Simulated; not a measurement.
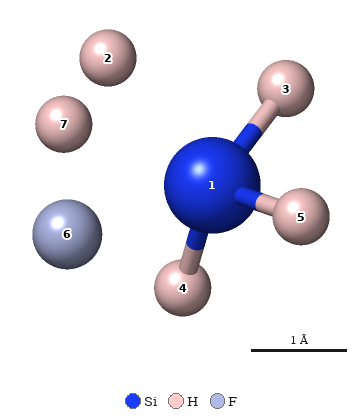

The input geometry (ball-and-stick view, seen at a tilt; atoms are numbered from 1 in the order of the input).

**Molecular dynamics of SiH5F (part 1 of 3)**

System: SiH5F.
Method: RKS PBE/def2-SVP.

It belongs to a series of runs on one base structure; here: dynamics from the highest image of the converged band. Figures and captions count atoms from 1; the log counts them from 0 in places.

## The input
```yaml
crystal:
  periodic: [false, false, false]
  atoms:
    - { symbol: Si, position_ang: [-0.202962, 0.000238, -0.045388] }
    - { symbol: H, position_ang: [0.064728, -0.001362, 1.676019] }
    - { symbol: H, position_ang: [1.314723, 0.000941, -0.064837] }
    - { symbol: H, position_ang: [-0.562147, 1.283002, -0.731392] }
    - { symbol: H, position_ang: [-0.561428, -1.283252, -0.730325] }
    - { symbol: F, position_ang: [-1.897633, 0.000988, 0.900747] }
    - { symbol: H, position_ang: [-0.92098, -0.000556, 1.635573] }
basis:
  gaussian: { orbitals: def2-SVP }
hamiltonian:
  xc: pbe
md:
  timestep: 0.5
  n_steps: 200
  ensemble: nve
  temperature: 100.0
  initial_velocities: maxwell_boltzmann
  seed: 7985
```

Run as:
```bash
dft run input.yaml --threads 1 --pin off --max-ram 2048MiB --backend cpu --events-out ev --progress --plain --runs-dir out
```

## Output
```
Engine: dft, x86_64-unknown-linux-gnu
Functional definition: PBE
  parameter kappa = 0.804
  parameter beta = 0.06672455060314922
  exchange = pbe_x(kappa = kappa, mu = beta*pi^2/3)
  correlation = pbe_c(beta = beta)
634 factors; their error is unknown
mean field evaluation 1: about -10661.0510 eV, gradient 2.8e1 eV
mean field evaluation 2: about -10656.9650 eV, gradient 6.0e1 eV
mean field evaluation 4: about -10662.4509 eV, gradient 1.3e0 eV
mean field evaluation 8: about -10662.4166 eV, gradient 3.8e-2 eV
mean field -10662.41659907 eV, -391.8365827703 hartree, gradient 3.7e-5 eV, S^2 0.000000; 0 other end points of the search recorded, 0 dependent functions left out
the calculation of the forces begins
reference -10662.41662725 eV, -391.8365838057 hartree; 14, 14 occupied and 43, 43 virtual orbitals, 634 factors
md step     0: t =     0.00 fs  T =   100.0 K  F+E_penalty+E_count = -10662.41659907 eV  E_kin = 0.064630 eV  conserved = -10662.35196907 eV  (22 SCF iters)
these checks for a lower state are left out or cut short: starts, cluster_reference, orbital_swaps, neighbouring_geometries, increment
634 factors; their error is unknown
mean field evaluation 16: about -10662.4548 eV, gradient 2.0e-3 eV
mean field -10662.41559899 eV, -391.8365460179 hartree, gradient 6.2e-6 eV, S^2 0.000000; 0 other end points of the search recorded, 0 dependent functions left out
the calculation of the forces begins
reference -10662.41562713 eV, -391.8365470522 hartree; 14, 14 occupied and 43, 43 virtual orbitals, 634 factors
md step     1: t =     0.50 fs  T =    98.5 K  F+E_penalty+E_count = -10662.41559899 eV  E_kin = 0.063632 eV  conserved = -10662.35196735 eV  (27 SCF iters)
[... from here on the SCF iterations and repeated set-up lines of each step are left out, up to the last step ...]
md step     2: t =     1.00 fs  T =    94.9 K  F+E_penalty+E_count = -10662.41327412 eV  E_kin = 0.061321 eV  conserved = -10662.35195337 eV  (27 SCF iters)
md step     3: t =     1.50 fs  T =    89.6 K  F+E_penalty+E_count = -10662.40986622 eV  E_kin = 0.057937 eV  conserved = -10662.35192882 eV  (27 SCF iters)
md step     4: t =     2.00 fs  T =    83.4 K  F+E_penalty+E_count = -10662.40578319 eV  E_kin = 0.053886 eV  conserved = -10662.35189710 eV  (27 SCF iters)
md step     5: t =     2.50 fs  T =    76.9 K  F+E_penalty+E_count = -10662.40154579 eV  E_kin = 0.049683 eV  conserved = -10662.35186278 eV  (27 SCF iters)
md step     6: t =     3.00 fs  T =    71.0 K  F+E_penalty+E_count = -10662.39771543 eV  E_kin = 0.045885 eV  conserved = -10662.35183054 eV  (27 SCF iters)
md step     7: t =     3.50 fs  T =    66.6 K  F+E_penalty+E_count = -10662.39481618 eV  E_kin = 0.043011 eV  conserved = -10662.35180477 eV  (27 SCF iters)
md step     8: t =     4.00 fs  T =    64.2 K  F+E_penalty+E_count = -10662.39326461 eV  E_kin = 0.041475 eV  conserved = -10662.35178922 eV  (27 SCF iters)
md step     9: t =     4.50 fs  T =    64.3 K  F+E_penalty+E_count = -10662.39331877 eV  E_kin = 0.041534 eV  conserved = -10662.35178478 eV  (27 SCF iters)
md step    10: t =     5.00 fs  T =    66.9 K  F+E_penalty+E_count = -10662.39505999 eV  E_kin = 0.043269 eV  conserved = -10662.35179062 eV  (27 SCF iters)
md step    11: t =     5.50 fs  T =    72.1 K  F+E_penalty+E_count = -10662.39840573 eV  E_kin = 0.046602 eV  conserved = -10662.35180411 eV  (27 SCF iters)
md step    12: t =     6.00 fs  T =    79.4 K  F+E_penalty+E_count = -10662.40315028 eV  E_kin = 0.051329 eV  conserved = -10662.35182153 eV  (27 SCF iters)
md step    13: t =     6.50 fs  T =    88.5 K  F+E_penalty+E_count = -10662.40902312 eV  E_kin = 0.057184 eV  conserved = -10662.35183882 eV  (27 SCF iters)
md step    14: t =     7.00 fs  T =    98.9 K  F+E_penalty+E_count = -10662.41575300 eV  E_kin = 0.063901 eV  conserved = -10662.35185228 eV  (27 SCF iters)
md step    15: t =     7.50 fs  T =   110.3 K  F+E_penalty+E_count = -10662.42312659 eV  E_kin = 0.071267 eV  conserved = -10662.35185914 eV  (27 SCF iters)
md step    16: t =     8.00 fs  T =   122.5 K  F+E_penalty+E_count = -10662.43103326 eV  E_kin = 0.079175 eV  conserved = -10662.35185780 eV  (23 SCF iters)
md step    17: t =     8.50 fs  T =   135.6 K  F+E_penalty+E_count = -10662.43949170 eV  E_kin = 0.087643 eV  conserved = -10662.35184842 eV  (27 SCF iters)
md step    18: t =     9.00 fs  T =   149.8 K  F+E_penalty+E_count = -10662.44865372 eV  E_kin = 0.096823 eV  conserved = -10662.35183107 eV  (27 SCF iters)
md step    19: t =     9.50 fs  T =   165.5 K  F+E_penalty+E_count = -10662.45879197 eV  E_kin = 0.106983 eV  conserved = -10662.35180850 eV  (27 SCF iters)
md step    20: t =    10.00 fs  T =   183.3 K  F+E_penalty+E_count = -10662.47026345 eV  E_kin = 0.118479 eV  conserved = -10662.35178413 eV  (27 SCF iters)
md step    21: t =    10.50 fs  T =   203.8 K  F+E_penalty+E_count = -10662.48345764 eV  E_kin = 0.131695 eV  conserved = -10662.35176228 eV  (27 SCF iters)
md step    22: t =    11.00 fs  T =   227.4 K  F+E_penalty+E_count = -10662.49872940 eV  E_kin = 0.146981 eV  conserved = -10662.35174823 eV  (27 SCF iters)
md step    23: t =    11.50 fs  T =   254.6 K  F+E_penalty+E_count = -10662.51632081 eV  E_kin = 0.164574 eV  conserved = -10662.35174731 eV  (27 SCF iters)
md step    24: t =    12.00 fs  T =   285.5 K  F+E_penalty+E_count = -10662.53628190 eV  E_kin = 0.184518 eV  conserved = -10662.35176422 eV  (27 SCF iters)
md step    25: t =    12.50 fs  T =   319.7 K  F+E_penalty+E_count = -10662.55840390 eV  E_kin = 0.206603 eV  conserved = -10662.35180126 eV  (27 SCF iters)
md step    26: t =    13.00 fs  T =   356.4 K  F+E_penalty+E_count = -10662.58219002 eV  E_kin = 0.230334 eV  conserved = -10662.35185638 eV  (27 SCF iters)
md step    27: t =    13.50 fs  T =   394.5 K  F+E_penalty+E_count = -10662.60689424 eV  E_kin = 0.254973 eV  conserved = -10662.35192100 eV  (27 SCF iters)
md step    28: t =    14.00 fs  T =   432.7 K  F+E_penalty+E_count = -10662.63165883 eV  E_kin = 0.279680 eV  conserved = -10662.35197880 eV  (27 SCF iters)
md step    29: t =    14.50 fs  T =   470.0 K  F+E_penalty+E_count = -10662.65575825 eV  E_kin = 0.303749 eV  conserved = -10662.35200930 eV  (27 SCF iters)
md step    30: t =    15.00 fs  T =   505.8 K  F+E_penalty+E_count = -10662.67889587 eV  E_kin = 0.326900 eV  conserved = -10662.35199561 eV  (27 SCF iters)
md step    31: t =    15.50 fs  T =   540.7 K  F+E_penalty+E_count = -10662.70142476 eV  E_kin = 0.349486 eV  conserved = -10662.35193924 eV  (27 SCF iters)
md step    32: t =    16.00 fs  T =   576.3 K  F+E_penalty+E_count = -10662.72430306 eV  E_kin = 0.372437 eV  conserved = -10662.35186573 eV  (27 SCF iters)
md step    33: t =    16.50 fs  T =   614.1 K  F+E_penalty+E_count = -10662.74868687 eV  E_kin = 0.396868 eV  conserved = -10662.35181840 eV  (27 SCF iters)
md step    34: t =    17.00 fs  T =   655.2 K  F+E_penalty+E_count = -10662.77528229 eV  E_kin = 0.423449 eV  conserved = -10662.35183359 eV  (23 SCF iters)
md step    35: t =    17.50 fs  T =   699.2 K  F+E_penalty+E_count = -10662.80382760 eV  E_kin = 0.451914 eV  conserved = -10662.35191325 eV  (27 SCF iters)
md step    36: t =    18.00 fs  T =   744.3 K  F+E_penalty+E_count = -10662.83308569 eV  E_kin = 0.481065 eV  conserved = -10662.35202110 eV  (27 SCF iters)
md step    37: t =    18.50 fs  T =   788.0 K  F+E_penalty+E_count = -10662.86140158 eV  E_kin = 0.509296 eV  conserved = -10662.35210552 eV  (26 SCF iters)
md step    38: t =    19.00 fs  T =   828.3 K  F+E_penalty+E_count = -10662.88748908 eV  E_kin = 0.535360 eV  conserved = -10662.35212950 eV  (27 SCF iters)
md step    39: t =    19.50 fs  T =   864.8 K  F+E_penalty+E_count = -10662.91099129 eV  E_kin = 0.558902 eV  conserved = -10662.35208940 eV  (27 SCF iters)
md step    40: t =    20.00 fs  T =   898.3 K  F+E_penalty+E_count = -10662.93255091 eV  E_kin = 0.580542 eV  conserved = -10662.35200924 eV  (27 SCF iters)
md step    41: t =    20.50 fs  T =   930.7 K  F+E_penalty+E_count = -10662.95344152 eV  E_kin = 0.601515 eV  conserved = -10662.35192672 eV  (26 SCF iters)
md step    42: t =    21.00 fs  T =   964.1 K  F+E_penalty+E_count = -10662.97497842 eV  E_kin = 0.623101 eV  conserved = -10662.35187777 eV  (26 SCF iters)
md step    43: t =    21.50 fs  T =   999.6 K  F+E_penalty+E_count = -10662.99794840 eV  E_kin = 0.646062 eV  conserved = -10662.35188609 eV  (26 SCF iters)
md step    44: t =    22.00 fs  T =  1037.1 K  F+E_penalty+E_count = -10663.02223291 eV  E_kin = 0.670276 eV  conserved = -10662.35195660 eV  (25 SCF iters)
md step    45: t =    22.50 fs  T =  1074.8 K  F+E_penalty+E_count = -10663.04673666 eV  E_kin = 0.694665 eV  conserved = -10662.35207118 eV  (25 SCF iters)
md step    46: t =    23.00 fs  T =  1110.2 K  F+E_penalty+E_count = -10663.06968772 eV  E_kin = 0.717500 eV  conserved = -10662.35218811 eV  (25 SCF iters)
md step    47: t =    23.50 fs  T =  1140.4 K  F+E_penalty+E_count = -10663.08930430 eV  E_kin = 0.737053 eV  conserved = -10662.35225137 eV  (25 SCF iters)
md step    48: t =    24.00 fs  T =  1164.2 K  F+E_penalty+E_count = -10663.10466649 eV  E_kin = 0.752453 eV  conserved = -10662.35221309 eV  (25 SCF iters)
md step    49: t =    24.50 fs  T =  1182.6 K  F+E_penalty+E_count = -10663.11641413 eV  E_kin = 0.764342 eV  conserved = -10662.35207181 eV  (25 SCF iters)
md step    50: t =    25.00 fs  T =  1198.9 K  F+E_penalty+E_count = -10663.12673731 eV  E_kin = 0.774847 eV  conserved = -10662.35189018 eV  (25 SCF iters)
md step    51: t =    25.50 fs  T =  1217.1 K  F+E_penalty+E_count = -10663.13839362 eV  E_kin = 0.786621 eV  conserved = -10662.35177217 eV  (25 SCF iters)
md step    52: t =    26.00 fs  T =  1239.9 K  F+E_penalty+E_count = -10663.15315685 eV  E_kin = 0.801366 eV  conserved = -10662.35179061 eV  (23 SCF iters)
md step    53: t =    26.50 fs  T =  1266.9 K  F+E_penalty+E_count = -10663.17074905 eV  E_kin = 0.818820 eV  conserved = -10662.35192885 eV  (25 SCF iters)
md step    54: t =    27.00 fs  T =  1295.1 K  F+E_penalty+E_count = -10663.18909150 eV  E_kin = 0.836997 eV  conserved = -10662.35209420 eV  (25 SCF iters)
md step    55: t =    27.50 fs  T =  1320.6 K  F+E_penalty+E_count = -10663.20568032 eV  E_kin = 0.853490 eV  conserved = -10662.35218997 eV  (25 SCF iters)
md step    56: t =    28.00 fs  T =  1341.3 K  F+E_penalty+E_count = -10663.21904958 eV  E_kin = 0.866874 eV  conserved = -10662.35217575 eV  (25 SCF iters)
md step    57: t =    28.50 fs  T =  1357.5 K  F+E_penalty+E_count = -10663.22941337 eV  E_kin = 0.877338 eV  conserved = -10662.35207571 eV  (25 SCF iters)
md step    58: t =    29.00 fs  T =  1371.5 K  F+E_penalty+E_count = -10663.23832481 eV  E_kin = 0.886376 eV  conserved = -10662.35194873 eV  (25 SCF iters)
md step    59: t =    29.50 fs  T =  1386.2 K  F+E_penalty+E_count = -10663.24777385 eV  E_kin = 0.895920 eV  conserved = -10662.35185397 eV  (25 SCF iters)
md step    60: t =    30.00 fs  T =  1404.0 K  F+E_penalty+E_count = -10663.25924877 eV  E_kin = 0.907420 eV  conserved = -10662.35182876 eV  (25 SCF iters)
md step    61: t =    30.50 fs  T =  1425.4 K  F+E_penalty+E_count = -10663.27311648 eV  E_kin = 0.921231 eV  conserved = -10662.35188569 eV  (25 SCF iters)
md step    62: t =    31.00 fs  T =  1448.9 K  F+E_penalty+E_count = -10663.28845182 eV  E_kin = 0.936449 eV  conserved = -10662.35200313 eV  (25 SCF iters)
md step    63: t =    31.50 fs  T =  1471.8 K  F+E_penalty+E_count = -10663.30337511 eV  E_kin = 0.951242 eV  conserved = -10662.35213291 eV  (25 SCF iters)
md step    64: t =    32.00 fs  T =  1491.0 K  F+E_penalty+E_count = -10663.31582642 eV  E_kin = 0.963616 eV  conserved = -10662.35221018 eV  (25 SCF iters)
md step    65: t =    32.50 fs  T =  1504.6 K  F+E_penalty+E_count = -10663.32458410 eV  E_kin = 0.972405 eV  conserved = -10662.35217945 eV  (25 SCF iters)
md step    66: t =    33.00 fs  T =  1513.3 K  F+E_penalty+E_count = -10663.33009907 eV  E_kin = 0.978064 eV  conserved = -10662.35203487 eV  (25 SCF iters)
md step    67: t =    33.50 fs  T =  1520.5 K  F+E_penalty+E_count = -10663.33455582 eV  E_kin = 0.982713 eV  conserved = -10662.35184285 eV  (25 SCF iters)
md step    68: t =    34.00 fs  T =  1530.4 K  F+E_penalty+E_count = -10663.34083311 eV  E_kin = 0.989115 eV  conserved = -10662.35171798 eV  (25 SCF iters)
md step    69: t =    34.50 fs  T =  1545.8 K  F+E_penalty+E_count = -10663.35078645 eV  E_kin = 0.999043 eV  conserved = -10662.35174337 eV  (25 SCF iters)
md step    70: t =    35.00 fs  T =  1566.0 K  F+E_penalty+E_count = -10663.36402019 eV  E_kin = 1.012117 eV  conserved = -10662.35190365 eV  (25 SCF iters)
md step    71: t =    35.50 fs  T =  1587.5 K  F+E_penalty+E_count = -10663.37811710 eV  E_kin = 1.026020 eV  conserved = -10662.35209686 eV  (22 SCF iters)
md step    72: t =    36.00 fs  T =  1606.0 K  F+E_penalty+E_count = -10663.39014737 eV  E_kin = 1.037933 eV  conserved = -10662.35221478 eV  (25 SCF iters)
md step    73: t =    36.50 fs  T =  1618.6 K  F+E_penalty+E_count = -10663.39830490 eV  E_kin = 1.046094 eV  conserved = -10662.35221075 eV  (25 SCF iters)
md step    74: t =    37.00 fs  T =  1625.5 K  F+E_penalty+E_count = -10663.40264823 eV  E_kin = 1.050539 eV  conserved = -10662.35210940 eV  (25 SCF iters)
md step    75: t =    37.50 fs  T =  1628.9 K  F+E_penalty+E_count = -10663.40475766 eV  E_kin = 1.052784 eV  conserved = -10662.35197354 eV  (25 SCF iters)
md step    76: t =    38.00 fs  T =  1632.2 K  F+E_penalty+E_count = -10663.40677301 eV  E_kin = 1.054906 eV  conserved = -10662.35186731 eV  (24 SCF iters)
md step    77: t =    38.50 fs  T =  1637.9 K  F+E_penalty+E_count = -10663.41038258 eV  E_kin = 1.058550 eV  conserved = -10662.35183257 eV  (24 SCF iters)
md step    78: t =    39.00 fs  T =  1646.7 K  F+E_penalty+E_count = -10663.41614022 eV  E_kin = 1.064259 eV  conserved = -10662.35188163 eV  (25 SCF iters)
md step    79: t =    39.50 fs  T =  1657.5 K  F+E_penalty+E_count = -10663.42326549 eV  E_kin = 1.071271 eV  conserved = -10662.35199445 eV  (25 SCF iters)
md step    80: t =    40.00 fs  T =  1667.7 K  F+E_penalty+E_count = -10663.42996839 eV  E_kin = 1.077846 eV  conserved = -10662.35212227 eV  (25 SCF iters)
md step    81: t =    40.50 fs  T =  1674.2 K  F+E_penalty+E_count = -10663.43424088 eV  E_kin = 1.082043 eV  conserved = -10662.35219828 eV  (25 SCF iters)
md step    82: t =    41.00 fs  T =  1675.3 K  F+E_penalty+E_count = -10663.43490505 eV  E_kin = 1.082739 eV  conserved = -10662.35216636 eV  (25 SCF iters)
md step    83: t =    41.50 fs  T =  1671.7 K  F+E_penalty+E_count = -10663.43245754 eV  E_kin = 1.080436 eV  conserved = -10662.35202182 eV  (25 SCF iters)
md step    84: t =    42.00 fs  T =  1666.8 K  F+E_penalty+E_count = -10663.42910099 eV  E_kin = 1.077266 eV  conserved = -10662.35183542 eV  (25 SCF iters)
md step    85: t =    42.50 fs  T =  1664.7 K  F+E_penalty+E_count = -10663.42764251 eV  E_kin = 1.075919 eV  conserved = -10662.35172322 eV  (25 SCF iters)
md step    86: t =    43.00 fs  T =  1667.9 K  F+E_penalty+E_count = -10663.42975319 eV  E_kin = 1.077989 eV  conserved = -10662.35176374 eV  (25 SCF iters)
md step    87: t =    43.50 fs  T =  1675.5 K  F+E_penalty+E_count = -10663.43481000 eV  E_kin = 1.082878 eV  conserved = -10662.35193217 eV  (25 SCF iters)
md step    88: t =    44.00 fs  T =  1683.6 K  F+E_penalty+E_count = -10663.44026212 eV  E_kin = 1.088142 eV  conserved = -10662.35212057 eV  (25 SCF iters)
md step    89: t =    44.50 fs  T =  1688.1 K  F+E_penalty+E_count = -10663.44323508 eV  E_kin = 1.091013 eV  conserved = -10662.35222203 eV  (22 SCF iters)
md step    90: t =    45.00 fs  T =  1686.5 K  F+E_penalty+E_count = -10663.44215405 eV  E_kin = 1.089957 eV  conserved = -10662.35219657 eV  (25 SCF iters)
md step    91: t =    45.50 fs  T =  1679.3 K  F+E_penalty+E_count = -10663.43738874 eV  E_kin = 1.085313 eV  conserved = -10662.35207539 eV  (25 SCF iters)
```

Timing: the PBE/def2-SVP dynamics run behind this (7 atoms in its input) took 2.3 min (wall time) on one thread of Intel Xeon 6975P-C (Granite Rapids), with a peak memory of 0.11 GiB. The host was shared, and the program was a development build.
